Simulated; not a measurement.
# Σ11 (113) boundary in fcc Ag with Ta (substitutional): structure and resistance

How much does the Σ11 (113) boundary in fcc Ag with Ta (substitutional) reflect electrons?

Program: an electronic-structure code. Level of theory: plane-wave DFT, PBE, PAW files; relaxation of a bicrystal slab with its lowest layers held; PAW set soft_1, in the first sound run; inputs show where later runs differ. Results are calculated unless marked as measured.

### 1. The structure

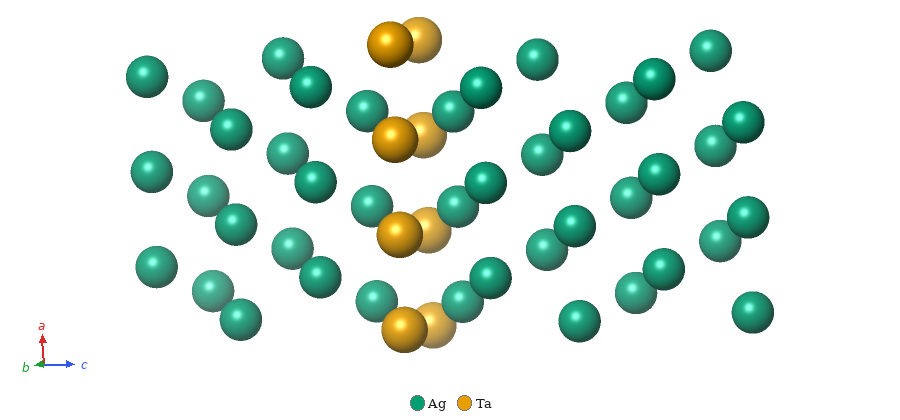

The cell as given, from the side, with the c axis across the page (silver teal, tantalum orange). 3×1×1 cells are drawn. Some periodic images of atoms are drawn too.

The cell holds 15 atoms: 14 Ag and 1 Ta. Its edges and angles: a = 2.889 Å, b = 5.005 Å, c = 28.298 Å, α = 90.0°, β = 90.0°, γ = 73.2°. It derives from Ag. built on the (1 1 3) plane; 1 overlapping atoms removed and the grains opened by 0.05 Å. Vacuum lies along c.

### 2. Relaxing the bicrystal

The boundary is built by mirroring the lower grain in the boundary plane and removing any atoms that overlap; then the Ta is put in at the boundary. A thin bicrystal slab is relaxed first, with the lowest layers held and the upper grain free to shift and open.

The input, input.yaml:

```yaml
crystal:
  lattice:
    - [2.8893797293, 0.0, 0.0]
    - [1.4446898646, 4.7914942194, 0.0]
    - [0.0, 0.0, 28.2984991868]
  atoms:
    - { symbol: Ag, position: [0.6363636363, 0.7272727273, 0.1766878154] }
    - { symbol: Ag, position: [0.3636363636, 0.2727272727, 0.2202249531] }
    - { symbol: Ag, position: [0.0909090909, 0.8181818182, 0.2637620908] }
    - { symbol: Ag, position: [0.8181818182, 0.3636363636, 0.3072992285] }
    - { symbol: Ag, position: [0.5454545454, 0.9090909091, 0.3508363662] }
    - { symbol: Ag, position: [0.2727272727, 0.4545454545, 0.394373504] }
    - { symbol: Ta, position: [0.0, 0.0, 0.4379106417] }
    - { symbol: Ag, position: [0.2727272727, 0.4545454545, 0.4832146575] }
    - { symbol: Ag, position: [0.5454545454, 0.9090909091, 0.5267517953] }
    - { symbol: Ag, position: [0.8181818182, 0.3636363636, 0.570288933] }
    - { symbol: Ag, position: [0.0909090909, 0.8181818182, 0.6138260707] }
    - { symbol: Ag, position: [0.3636363636, 0.2727272727, 0.6573632084] }
    - { symbol: Ag, position: [0.6363636363, 0.7272727273, 0.7009003461] }
    - { symbol: Ag, position: [0.909090909, 0.1818181818, 0.7444374838] }
    - { symbol: Ag, position: [0.1818181818, 0.6363636363, 0.7879746215] }
kpoints:
  mp_grid: { grid: [8, 8, 1] }
hamiltonian:
  xc: pbe
  pseudopotentials: { kind: paw, paw: { folder: soft_1 } }
scf:
  occupations: { method: fermi_dirac, width: 0.1 }
relax:
  f_tol: 0.03
  max_steps: 80
  constraints: [{ sites: [0, 1, 2] }]
```

Command:

```bash
$ dft run input.yaml --threads 4 --pin off --max-ram 15360MiB --backend cpu --events-out ev --progress --plain --runs-dir out
```

Numbers of over 12 decimals in the logs are rounded to 6 here.

Output:

```text
Engine: dft, aarch64-unknown-linux-gnu
Pseudopotentials: kind: paw
Pseudopotential: Ag, paw, valence charge 19, recommended cutoff 420 eV (normal), soft_1/Ag.paw
Pseudopotential: Ta, paw, valence charge 13, recommended cutoff 420 eV (normal), soft_1/Ta.paw
Functional definition: PBE
  parameter kappa = 0.804
  parameter beta = 0.066725
  exchange = pbe_x(kappa = kappa, mu = beta*pi^2/3)
  correlation = pbe_c(beta = beta)
Crystal: 15 atoms, lattice volume = 391.777 Å³
Basis set: ecut = 420 eV, 7619 PW (Γ), exchange–correlation on 40×72×384 points (8 copies of the dense FFT grid, shifted against one another)
Bands: 168, of which v1, the nominal top of the filled ones, is band 140 counted from 1 (139 counted from 0)
Symmetry: 2 space group operations
Space group: Cm (ITA 8), of the structure as read, at distance tolerance 7.3e-5 Å
k-points: 21 of 64 (time reversal used)
Non-local potential: Ag, projectors of the file, l = 0: 3, l = 1: 2, l = 2: 2, l = 3: 1
Non-local potential: Ta, projectors of the file, l = 0: 3, l = 1: 2, l = 2: 2, l = 3: 1
PAW form: soft (Blöchl's): semilocal exchange-correlation on the pseudo side does not see the compensation charge
PAW one-centre angular grid: Ag, 590 points (default); XC on 64 Gauss nodes
PAW one-centre angular grid: Ta, 590 points (default); XC on 64 Gauss nodes
Initial density: superposition of atomic densities (neutral atoms: chi_scale 0, normalization atom)
Initial wavefunctions: pseudopotential atomic-orbital guess
Functional: x = pbe(κ = 0.804, μ = 0.219515), c = pbe(β = 0.066725)
SCF iter   1: F=—  HF=-116203.788500 eV  |F-HF|=—  |Δ(HF+E_count)|=         —  Δρ=6.41e-2  dr2=4.23e1  ethr=3.10e-3  ⟨swp⟩=5.9  Hψ=12479  notcnv=0  defer=185
preconditioner: auto → LDOS  [metal: Δε(μ)=0.076 eV  Ē_g=8.784 eV  σ=0.100 eV  W_gap=0.19  n_scr=104 (ndim 8)  ℏωp=23.7 eV  f_vac=0.321  D(μ)=5.23/eV (n_scr^D=26)  β→1.0]
SCF iter   2: F=—  HF=-116204.969601 eV  |F-HF|=—  |Δ(HF+E_count)|=    1.18e0  Δρ=7.84e-2  dr2=2.75e1  ethr=3.10e-3  ⟨swp⟩=3.0  Hψ=7573  notcnv=0  defer=301
SCF iter   3: F=—  HF=-116198.742865 eV  |F-HF|=—  |Δ(HF+E_count)|=    6.23e0  Δρ=6.56e-3  dr2=1.28e-1  ethr=3.10e-3  ⟨swp⟩=2.0  Hψ=6984  notcnv=0  defer=303
SCF iter   4: F=—  HF=-116198.745069 eV  |F-HF|=—  |Δ(HF+E_count)|=   2.20e-3  Δρ=2.61e-3  dr2=2.33e-2  ethr=4.60e-5  ⟨swp⟩=2.4  Hψ=7244  notcnv=0  defer=303
SCF iter   5: F=—  HF=-116198.741884 eV  |F-HF|=—  |Δ(HF+E_count)|=   3.19e-3  Δρ=9.95e-4  dr2=3.12e-3  ethr=8.35e-6  ⟨swp⟩=2.1  Hψ=6167  notcnv=0  defer=303
SCF iter   6: F=—  HF=-116198.742855 eV  |F-HF|=—  |Δ(HF+E_count)|=   9.71e-4  Δρ=2.78e-4  dr2=3.60e-4  ethr=1.12e-6  ⟨swp⟩=2.4  Hψ=6176  notcnv=0  defer=303
SCF iter   7: F=—  HF=-116198.742929 eV  |F-HF|=—  |Δ(HF+E_count)|=   7.36e-5  Δρ=6.77e-5  dr2=2.34e-5  ethr=1.29e-7  ⟨swp⟩=2.0  Hψ=4946  notcnv=0  defer=303
SCF iter   8: F=-116198.742929 eV  HF=-116198.742930 eV  |F-HF|=3.93e-7  |Δ(HF+E_count)|=   1.07e-6  Δρ=2.73e-5  dr2=2.84e-6  ethr=8.06e-9  ⟨swp⟩=4.0  Hψ=11161  notcnv=0
SCF 1 converged in 8 iterations: F = -116198.742929 eV  dr2 = 2.84e-6
  greatest PAW one-centre occupation: 1.002 electrons in one spin orbital (limit 2), on the Ag atom at site 5 (counted from 0), in its partial waves of l = 0
relax step   1: F+E_penalty+E_count = -116198.74292944 eV  Δ(F+E_penalty+E_count) = +0.000e0 eV  max|allowed force component| = 1.437e0 eV/Å  Δτ_max = 0.0000 Å  (8 SCF iters, dr2 threshold 2.25e-5 eV, accepted)
Initial density: handed on by an earlier stage of this run
Initial wavefunctions: those handed on with the density
iter 1 solved again at ethr=8.11e-5 eV; its pass at ethr=3.10e-3 eV (dr2=2.26e-1 eV) is discarded
SCF iter   1: F=—  HF=-116198.979052 eV  |F-HF|=—  |Δ(HF+E_count)|=         —  Δρ=6.53e-3  dr2=2.21e-1  ethr=8.11e-5  ⟨swp⟩=1.9  Hψ=12430  notcnv=0  defer=295
preconditioner: auto → LDOS  [metal: Δε(μ)=0.060 eV  Ē_g=9.209 eV  σ=0.100 eV  W_gap=0.15  n_scr=104 (ndim 8)  ℏωp=23.7 eV  f_vac=0.315  D(μ)=5.13/eV (n_scr^D=26)  β→1.0]
SCF iter   2: F=—  HF=-116198.960627 eV  |F-HF|=—  |Δ(HF+E_count)|=   1.84e-2  Δρ=5.06e-3  dr2=2.13e-1  ethr=7.93e-5  ⟨swp⟩=2.0  Hψ=6146  notcnv=0  defer=295
SCF iter   3: F=—  HF=-116198.920636 eV  |F-HF|=—  |Δ(HF+E_count)|=   4.00e-2  Δρ=8.53e-4  dr2=7.25e-3  ethr=7.62e-5  ⟨swp⟩=2.0  Hψ=5148  notcnv=0  defer=295
SCF iter   4: F=—  HF=-116198.920612 eV  |F-HF|=—  |Δ(HF+E_count)|=   2.48e-5  Δρ=8.04e-4  dr2=2.74e-3  ethr=2.60e-6  ⟨swp⟩=2.8  Hψ=6966  notcnv=0  defer=297
SCF iter   5: F=—  HF=-116198.919875 eV  |F-HF|=—  |Δ(HF+E_count)|=   7.37e-4  Δρ=8.37e-5  dr2=3.66e-5  ethr=9.82e-7  ⟨swp⟩=2.0  Hψ=5808  notcnv=0  defer=297
SCF iter   6: F=-116198.919871 eV  HF=-116198.919871 eV  |F-HF|=1.92e-7  |Δ(HF+E_count)|=   3.82e-6  Δρ=2.87e-5  dr2=2.68e-6  ethr=1.31e-8  ⟨swp⟩=4.1  Hψ=10865  notcnv=0
SCF 2 converged in 6 iterations: F = -116198.919871 eV  dr2 = 2.68e-6
  greatest PAW one-centre occupation: 1.002 electrons in one spin orbital (limit 2), on the Ag atom at site 7 (counted from 0), in its partial waves of l = 0
relax step   2: F+E_penalty+E_count = -116198.91987148 eV  Δ(F+E_penalty+E_count) = -1.769e-1 eV  max|allowed force component| = 3.798e-1 eV/Å  Δτ_max = 0.1996 Å  (6 SCF iters, dr2 threshold 1.00e-4 eV, accepted)
SCF iter   1: F=—  HF=-116199.092036 eV  |F-HF|=—  |Δ(HF+E_count)|=         —  Δρ=7.78e-3  dr2=2.52e-1  ethr=1.20e-3  ⟨swp⟩=6.0  Hψ=8808  notcnv=0  defer=292
preconditioner: auto → LDOS  [metal: Δε(μ)=0.032 eV  Ē_g=9.128 eV  σ=0.100 eV  W_gap=0.08  n_scr=104 (ndim 8)  ℏωp=23.7 eV  f_vac=0.308  D(μ)=5.18/eV (n_scr^D=26)  β→1.0]
SCF iter   2: F=—  HF=-116199.064396 eV  |F-HF|=—  |Δ(HF+E_count)|=   2.76e-2  Δρ=6.31e-3  dr2=2.68e-1  ethr=9.03e-5  ⟨swp⟩=2.4  Hψ=6981  notcnv=0  defer=295
SCF iter   3: F=—  HF=-116199.006883 eV  |F-HF|=—  |Δ(HF+E_count)|=   5.75e-2  Δρ=1.33e-3  dr2=7.34e-3  ethr=9.03e-5  ⟨swp⟩=2.0  Hψ=5297  notcnv=0  defer=295
SCF iter   4: F=—  HF=-116199.006693 eV  |F-HF|=—  |Δ(HF+E_count)|=   1.90e-4  Δρ=1.22e-3  dr2=5.27e-3  ethr=2.63e-6  ⟨swp⟩=3.0  Hψ=7536  notcnv=0  defer=295
SCF iter   5: F=—  HF=-116199.005409 eV  |F-HF|=—  |Δ(HF+E_count)|=   1.28e-3  Δρ=4.56e-4  dr2=7.94e-4  ethr=1.89e-6  ⟨swp⟩=2.0  Hψ=5833  notcnv=0  defer=294
SCF iter   6: F=—  HF=-116199.005197 eV  |F-HF|=—  |Δ(HF+E_count)|=   2.12e-4  Δρ=1.13e-4  dr2=4.66e-5  ethr=2.85e-7  ⟨swp⟩=2.0  Hψ=5911  notcnv=0  defer=294
SCF iter   7: F=-116199.005182 eV  HF=-116199.005183 eV  |F-HF|=9.02e-7  |Δ(HF+E_count)|=   1.39e-5  Δρ=1.75e-5  dr2=1.19e-6  ethr=3.23e-9  ⟨swp⟩=5.0  Hψ=12682  notcnv=0
SCF 3 converged in 7 iterations: F = -116199.005182 eV  dr2 = 1.19e-6
relax step   3: F+E_penalty+E_count = -116199.00518223 eV  Δ(F+E_penalty+E_count) = -8.531e-2 eV  max|allowed force component| = 5.810e-2 eV/Å  Δτ_max = 0.1922 Å  (7 SCF iters, dr2 threshold 9.02e-6 eV, accepted)
[...]
relax step   4: F+E_penalty+E_count = -116199.03349112 eV  Δ(F+E_penalty+E_count) = -2.831e-2 eV  max|allowed force component| = 5.360e-2 eV/Å  Δτ_max = 0.2000 Å  (8 SCF iters, accepted)
SCF iter   1: F=—  HF=-116199.041026 eV  |F-HF|=—  |Δ(HF+E_count)|=         —  Δρ=2.03e-3  dr2=1.81e-2  ethr=6.28e-5  ⟨swp⟩=4.1  Hψ=7409  notcnv=0  defer=295
preconditioner: auto → LDOS  [metal: Δε(μ)=0.025 eV  Ē_g=9.059 eV  σ=0.100 eV  W_gap=0.06  n_scr=104 (ndim 8)  ℏωp=23.7 eV  f_vac=0.299  D(μ)=5.23/eV (n_scr^D=28)  β→1.0]
SCF iter   2: F=—  HF=-116199.039026 eV  |F-HF|=—  |Δ(HF+E_count)|=   2.00e-3  Δρ=1.62e-3  dr2=2.50e-2  ethr=6.47e-6  ⟨swp⟩=2.2  Hψ=6740  notcnv=0  defer=295
SCF iter   3: F=—  HF=-116199.034947 eV  |F-HF|=—  |Δ(HF+E_count)|=   4.08e-3  Δρ=2.49e-4  dr2=1.70e-3  ethr=6.47e-6  ⟨swp⟩=2.0  Hψ=4909  notcnv=0  defer=295
SCF iter   4: F=—  HF=-116199.034983 eV  |F-HF|=—  |Δ(HF+E_count)|=   3.62e-5  Δρ=3.13e-4  dr2=4.16e-4  ethr=6.08e-7  ⟨swp⟩=2.0  Hψ=5814  notcnv=0  defer=295
SCF iter   5: F=—  HF=-116199.034887 eV  |F-HF|=—  |Δ(HF+E_count)|=   9.62e-5  Δρ=4.79e-5  dr2=8.15e-6  ethr=1.49e-7  ⟨swp⟩=2.0  Hψ=5935  notcnv=0  defer=295
SCF iter   6: F=—  HF=-116199.035086 eV  |F-HF|=—  |Δ(HF+E_count)|=   1.99e-4  Δρ=7.53e-6  dr2=2.34e-7  ethr=2.92e-9  ⟨swp⟩=3.0  Hψ=6949  notcnv=0  defer=295
SCF iter   7: F=-116199.035086 eV  HF=-116199.035086 eV  |F-HF|=1.55e-8  |Δ(HF+E_count)|=   4.52e-8  Δρ=3.25e-6  dr2=4.42e-8  ethr=3.58e-11  ⟨swp⟩=4.3  Hψ=11184  notcnv=0
SCF 5 converged in 7 iterations: F = -116199.035086 eV  dr2 = 4.42e-8
relax step   5: F+E_penalty+E_count = -116199.03508571 eV  Δ(F+E_penalty+E_count) = -1.595e-3 eV  max|allowed force component| = 9.515e-3 eV/Å  Δτ_max = 0.0514 Å  (7 SCF iters, accepted)
SCF converged after 7 iterations
Free energy (F): -116199.035086 eV
Harris-Foulkes:  -116199.035086 eV  (|F-HF|=1.55e-8)
Internal energy: -116198.857923 eV  (E = F + TS)
E sigma→0 (E₀):  -116198.946504 eV
Entropy (-TS):   -0.177163 eV (-11.811 meV/atom)
Fermi energy:    9.991900 eV
--- Per-component energies (eV) ---
  E_band       = -5451.752616
  E_kinetic    = 6932.649987
  E_local      = -265036.914690  (includes V_loc(G=0)·N_el)
  E_nonlocal   = 431.831677
  E_hartree    = 131185.180244
  E_xc         = -2542.814768
  E_vxc        = -3044.924097  (∫ρ·V_xc dr)
  E_paw        = -63679.572955  (= ΣΔE_a)
  E_vpaw       = -7104.776236  (= ΣTr[D̂ρ^β])
  E_aug_tail   = 0.005430  (compensation charges beyond the density's cutoff)
  E_ewald      = 76510.777153
  E_smearing   = -0.177163  (= −TS)
  E_closure    = -0.000000  (closes the sum)
  Σ components = -116199.035086   (vs F -116199.035086, Δ=0.00e0)
--- Forces (eV/Å), atoms counted from 1 ---
  atom   1  Ag    -0.00000000     0.02001112     0.05171556
  atom   2  Ag     0.00000000    -0.01423383    -0.20750059
  atom   3  Ag     0.00000000    -0.00276120     0.15194770
  atom   4  Ag    -0.00000000     0.00463574    -0.00672560
  atom   5  Ag     0.00000000    -0.00951460     0.00701459
  atom   6  Ag    -0.00000000     0.00788939     0.00914633
  atom   7  Ta     0.00000000    -0.00366370     0.00718654
  atom   8  Ag    -0.00000000     0.00698012    -0.00599058
  atom   9  Ag     0.00000000    -0.00792352    -0.00595016
  atom  10  Ag    -0.00000000     0.00478807     0.00228479
  atom  11  Ag     0.00000000    -0.00485750     0.00227564
  atom  12  Ag    -0.00000000     0.00188620    -0.00238431
  atom  13  Ag     0.00000000    -0.00260298    -0.00087036
  atom  14  Ag    -0.00000000     0.00038705    -0.00093696
  atom  15  Ag     0.00000000    -0.00099580    -0.00120478
  max |Σ_I F_I| component: 2.46e-5 eV/Å
--- Relaxed structure (5 steps of the walk, 5 accepted, 0 SCFs on fresh bases) ---
  F+E_penalty+E_count = -116199.03508571 eV   max|allowed force component| = 9.515e-3 eV/Å
  atoms:
    - { symbol: Ag, position: [0.63636363635, 0.727273, 0.1766878154] }
    - { symbol: Ag, position: [0.363636, 0.2727272727, 0.220225] }
    - { symbol: Ag, position: [0.090909, 0.8181818182, 0.263762] }
    - { symbol: Ag, position: [0.821227, 0.357547, 0.309458] }
    - { symbol: Ag, position: [0.552297, 0.895406, 0.355994] }
    - { symbol: Ag, position: [0.283057, 0.433886, 0.398941] }
    - { symbol: Ta, position: [0.015257, -0.030513, 0.447219] }
    - { symbol: Ag, position: [0.283288, 0.433424, 0.495982] }
    - { symbol: Ag, position: [0.552301, 0.895397, 0.538530] }
    - { symbol: Ag, position: [0.822659, 0.354681, 0.586016] }
    - { symbol: Ag, position: [0.092531, 0.814938, 0.630234] }
    - { symbol: Ag, position: [0.363410, 0.273180, 0.675482] }
    - { symbol: Ag, position: [0.632252, 0.735497, 0.720507] }
    - { symbol: Ag, position: [0.904427, 0.191145, 0.766792] }
    - { symbol: Ag, position: [0.175775, 0.648449, 0.807710] }
```

Wall time 3.2 min (4 threads of Arm Neoverse V1, shared host); peak memory 2 GiB.

The steps of the relaxation:

```csv
step,energy less that of the first step (eV),largest force component (eV/Å)
1,0.0000,1.4369
2,-0.1769,0.3798
3,-0.2623,0.0581
4,-0.2906,0.0536
5,-0.2922,0.0095
```

The run keeps the 2 symmetry operations that it works with, so distortions that break them were not tested.

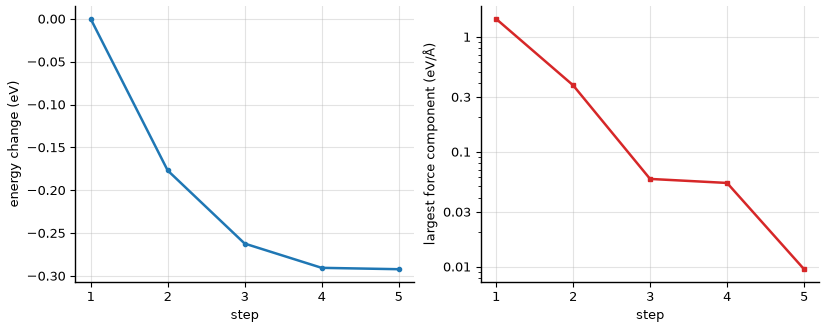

Energy and largest force along the relaxation.

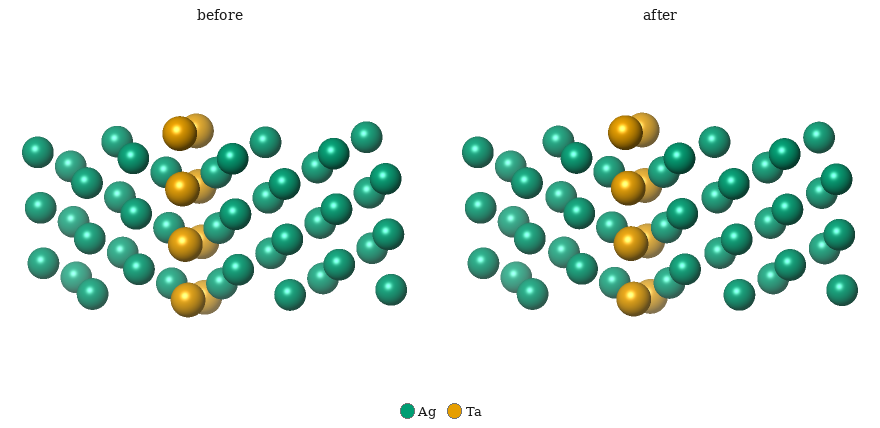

Before and after, at one scale.

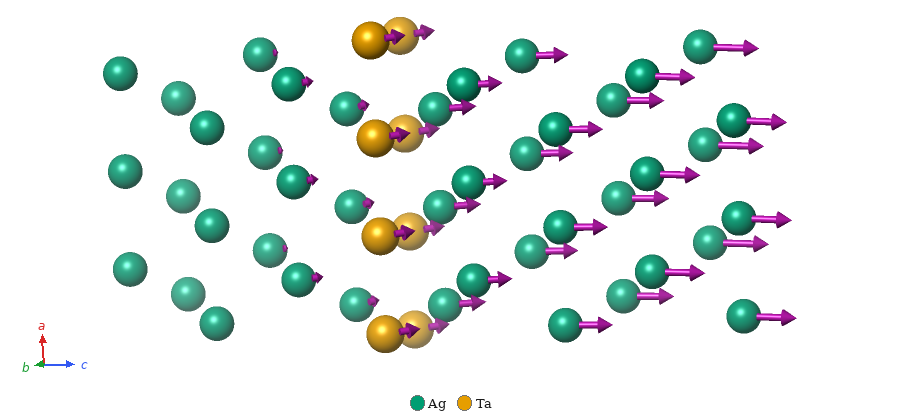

Displacements in the relaxation, exaggerated; the longest in the cell stands for 0.63 Å. 3×1×1 cells are drawn. Some periodic images of atoms are drawn too.

The atoms that moved most (Å):

```csv
atom,dx,dy,dz,length
Ag14,0.000,0.045,0.633,0.634
Ag15,0.000,0.058,0.558,0.561
Ag13,0.000,0.039,0.555,0.556
Ag12,0.000,0.002,0.513,0.513
Ag11,0.000,-0.016,0.464,0.465
Ag10,0.000,-0.043,0.445,0.447
Ag8,0.000,-0.101,0.361,0.375
Ag9,0.000,-0.066,0.333,0.340
```

Final coordinates:

```cif
data_structure
_symmetry_space_group_name_H-M 'P 1'
_symmetry_Int_Tables_number 1
_cell_length_a 2.8894
_cell_length_b 5.0046
_cell_length_c 28.2985
_cell_angle_alpha 90.000
_cell_angle_beta 90.000
_cell_angle_gamma 73.221
_cell_volume 391.78
loop_
_atom_site_label
_atom_site_type_symbol
_atom_site_fract_x
_atom_site_fract_y
_atom_site_fract_z
_atom_site_occupancy
Ag1 Ag 0.63636 0.72727 0.17669 1
Ag2 Ag 0.36364 0.27273 0.22022 1
Ag3 Ag 0.09091 0.81818 0.26376 1
Ag4 Ag 0.82123 0.35755 0.30946 1
Ag5 Ag 0.55230 0.89541 0.35599 1
Ag6 Ag 0.28306 0.43389 0.39894 1
Ta7 Ta 0.01526 0.96949 0.44722 1
Ag8 Ag 0.28329 0.43342 0.49598 1
Ag9 Ag 0.55230 0.89540 0.53853 1
Ag10 Ag 0.82266 0.35468 0.58602 1
Ag11 Ag 0.09253 0.81494 0.63023 1
Ag12 Ag 0.36341 0.27318 0.67548 1
Ag13 Ag 0.63225 0.73550 0.72051 1
Ag14 Ag 0.90443 0.19115 0.76679 1
Ag15 Ag 0.17578 0.64845 0.80771 1
```

This step gave:

```
free energy             : -116199.0351 eV
energy at zero smearing : -116198.9465 eV
Fermi energy            : 9.992 eV
```

The largest force component on a free atom ends at 0.0095 eV/Å, under the tolerance of 0.03, after 5 steps.

[end of part 1 of 2]

[Logs are printed without paths, hosts, clocks, repeated set-up lines and the standing remarks that a program may print on its own settings, such as how far it seeks lower states.]

[Hosts, paths, dates, database ids (printed as entryN), source tags and the programs' standing remarks are cut or masked in the printed files.]
